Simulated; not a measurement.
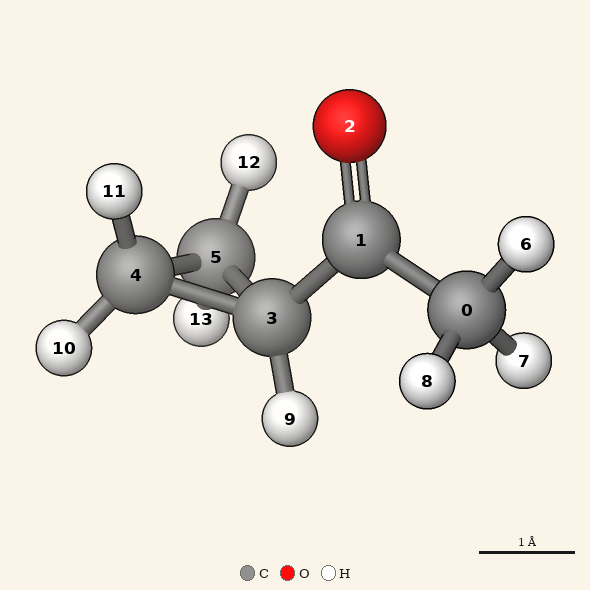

Starting geometry of the run. Atoms are numbered from 0, in the order of the input.

Input file:

```yaml
crystal:
  periodic: [false, false, false]
  atoms:
    - {symbol: C, position_ang: [0.349429, -0.219139, 2.121466]}
    - {symbol: C, position_ang: [-0.047386, -0.611812, 0.725897]}
    - {symbol: O, position_ang: [-0.441075, -1.724332, 0.459313]}
    - {symbol: C, position_ang: [0.070833, 0.442500, -0.312346]}
    - {symbol: C, position_ang: [0.452510, -0.003876, -1.704398]}
    - {symbol: C, position_ang: [-0.938753, 0.418658, -1.435671]}
    - {symbol: H, position_ang: [0.229240, -1.062126, 2.799165]}
    - {symbol: H, position_ang: [-0.262785, 0.621894, 2.460283]}
    - {symbol: H, position_ang: [1.388860, 0.122195, 2.130702]}
    - {symbol: H, position_ang: [0.428942, 1.410132, 0.017600]}
    - {symbol: H, position_ang: [1.100335, 0.653696, -2.269554]}
    - {symbol: H, position_ang: [0.636798, -1.065032, -1.815522]}
    - {symbol: H, position_ang: [-1.689371, -0.358591, -1.366396]}
    - {symbol: H, position_ang: [-1.277596, 1.375813, -1.810560]}
basis:
  gaussian: {orbitals: def2-SVP}
magnetization: {spin_polarized: true, initial_magnetization: 0}
hamiltonian: {xc: {name: r2SCAN}, dispersion: d3bj}
md: {timestep: 0.5 fs, n_steps: 20, ensemble: nvt_langevin, temperature: 300, initial_velocities: maxwell_boltzmann, friction: 0.01, seed: 923}
```

It was started with:

```sh
dft run in.yaml --threads 4 --pin off --events-out ev --progress --plain --max-ram 10444MiB
```

Output (its end):

```
mean field -7351.91773801 eV, -270.1779935632 hartree, gradient 2.7e-5 eV, S^2 0.000000; 1 other end points of the search recorded, 0 dependent functions left out
the calculation of the forces begins
reference -7351.91774924 eV, -270.1779939756 hartree; 23, 23 occupied and 101, 101 virtual orbitals, 1397 factors
md step    20: t =    10.00 fs  T =   219.7 K  F+E_penalty+E_count = -7351.99874319 eV  E_kin = 0.397558 eV  (35 SCF iters)
Total energy: -7351.99875441 eV, -270.1809708607 hartree
Atom 0 at     0.385821    -0.216150     2.082060 Å, force    -0.388471    -0.253374     0.828766 eV/Å
Atom 1 at    -0.108471    -0.605827     0.737170 Å, force     0.947836    -0.260173    -0.741576 eV/Å
Atom 2 at    -0.481380    -1.749829     0.501640 Å, force    -0.132642     1.033904    -0.329229 eV/Å
Atom 3 at     0.051091     0.499983    -0.298379 Å, force    -0.332556    -1.659324    -0.468798 eV/Å
Atom 4 at     0.469960     0.023068    -1.710475 Å, force    -0.475676     0.445008     0.951972 eV/Å
Atom 5 at    -0.948084     0.410763    -1.461625 Å, force     0.405053     0.878231     0.335724 eV/Å
Atom 6 at     0.181519    -1.024816     2.790132 Å, force    -0.068966    -0.100513     0.150299 eV/Å
Atom 7 at    -0.136216     0.690476     2.405205 Å, force     0.109813     0.300271     0.193081 eV/Å
Atom 8 at     1.467029    -0.042895     2.087893 Å, force     0.197602     0.247335    -0.184290 eV/Å
Atom 9 at     0.504431     1.434398     0.044034 Å, force    -0.400809     0.165388    -0.015671 eV/Å
Atom 10 at     1.175207     0.649307    -2.229478 Å, force     0.109590     0.734972    -0.363252 eV/Å
Atom 11 at     0.775221    -1.006688    -1.762003 Å, force    -0.320396    -0.867230    -0.078034 eV/Å
Atom 12 at    -1.672219    -0.395248    -1.341442 Å, force    -0.054232    -0.158735    -0.011440 eV/Å
Atom 13 at    -1.383026     1.383589    -1.771560 Å, force     0.403854    -0.505761    -0.267554 eV/Å
Dipole moment:     0.213152     0.555259     0.028422 e Å
```

Self-consistency was reached.

Time and hardware: the calculation behind this (14 atoms in its input) needed 72 s on 4 threads of Intel Xeon Platinum 8488C. The host was shared, and the program was a development build.
